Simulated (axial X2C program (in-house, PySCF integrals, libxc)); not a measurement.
**Run report: RaNb⁻, relativistic diatomic calculation**

System: RaNb⁻, single determinant with Ω = 2.
Method: PBE0, two-component X2C with atomic mean-field Coulomb and Gaunt terms, Ra dyall-av2z, Nb dyall-av2z (cores contracted) (axial X2C program (in-house, PySCF integrals, libxc)).

## Input file
```
{"zs": [88, 41], "q": -1, "bas": ["dyall-av2z", "dyall-av2z"], "levels": ["PBE0", "HF", "LDA", "r2SCAN"], "cc": false, "r0": 3.48, "npts": 10, "nst": 2, "ntry": 6}
```

The line is the task of a batch: nuclear charges, charge, bases, the levels to run, a first guess of the distance and further settings. This report covers PBE0 with spin-orbit coupling. The log is that of the reference distance 3.834 Å, started from orbitals converged before.

The run was one of a batch that the task file lists, launched with:
```bash
python <driver script> task.json out
```

## Log
```
two-component X2C + atomic mean field  PBE0
basis functions 249  fitting functions 1438  grid points 5809
iter        total energy     max residual
   1     -28816.936905631     7.53e-05
   2     -28816.936905633     3.66e-06
converged
one-electron -40262.75105768  Coulomb 11543.13002620  exact exchange -139.71314703  xc functional -427.82276860  nuclear repulsion 497.98418805  atomic mean-field constant -27.76414658
```

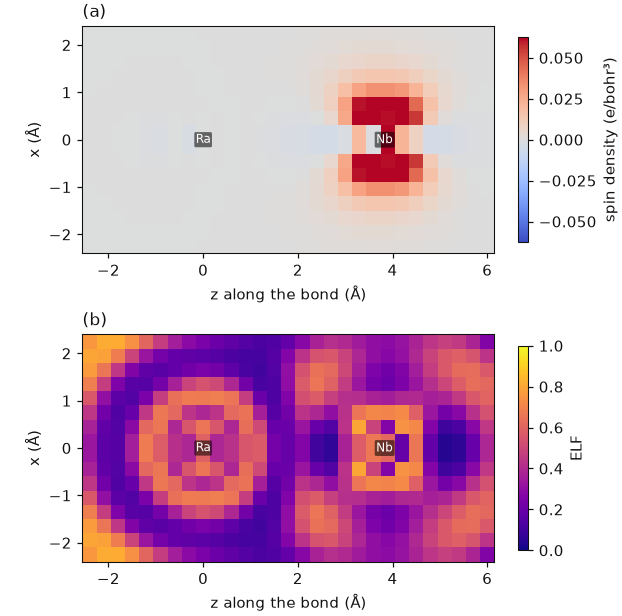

*(a) spin density; (b) electron localisation function, in a plane that holds the axis, at 3.83 Å, on points 0.3 Å apart (one half computed, the other mirrored); the structure near the nuclei is finer than these points.*

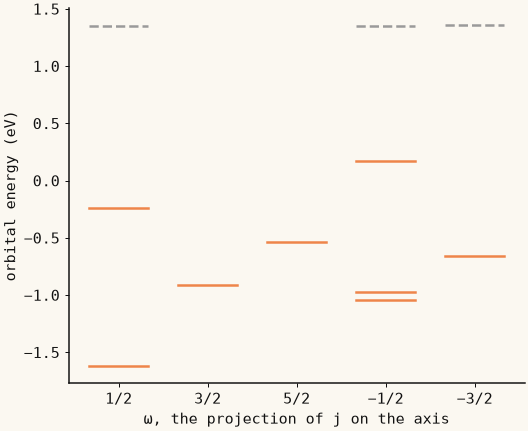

*Orbital energies near the frontier at 3.83 Å, filled (solid) and empty (dashed).*

The highest filled spinor (−1/2; 33 % Ra p, 24 % Nb s) lies at 0.17 eV, the lowest empty one (1/2; 96 % Ra p) at 1.35 eV. A filled level above zero is held only by the finite basis .

## Outcome

```tsv
quantity	value
outcome	not converged in a step after the SCF shown
hardware	1 thread of Arm Neoverse N1, 98 GiB of memory available, shared host
wall time	19 s
peak memory	0.63 GiB
```

## Diagnosis

The SCF whose log is shown converged, but a later step did not. The run therefore gave no full result.
